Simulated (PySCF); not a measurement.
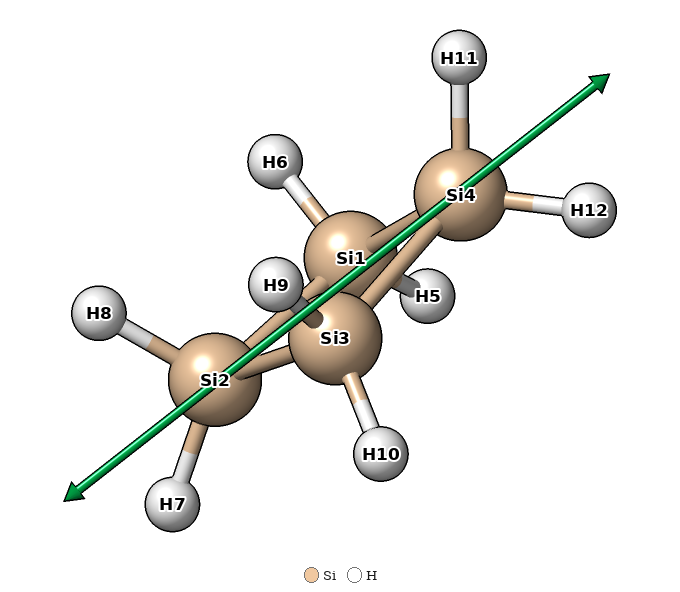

The double arrow shows the direction of the transition dipole to excited singlet state 4 (its length means nothing). Geometry: a frame of a GFN2-xTB molecular-dynamics simulation, not a minimum. Level of theory: TDDFT PBE0/def2-SVPD, vertical, gas phase, core orbitals frozen in the response (PySCF 2.14.0).

### Give its energy, strength and character.

5.63 eV (220 nm), oscillator strength 0.086, mainly HOMO → LUMO+2 (weight 0.79); transition dipole 2.00 D.

Run time: the TDDFT PBE0/def2-SVPD run behind this (12 atoms in its input) took 12 s on one thread of Arm Neoverse V2, with a peak memory of 0.7 GiB. The host was shared with other jobs.
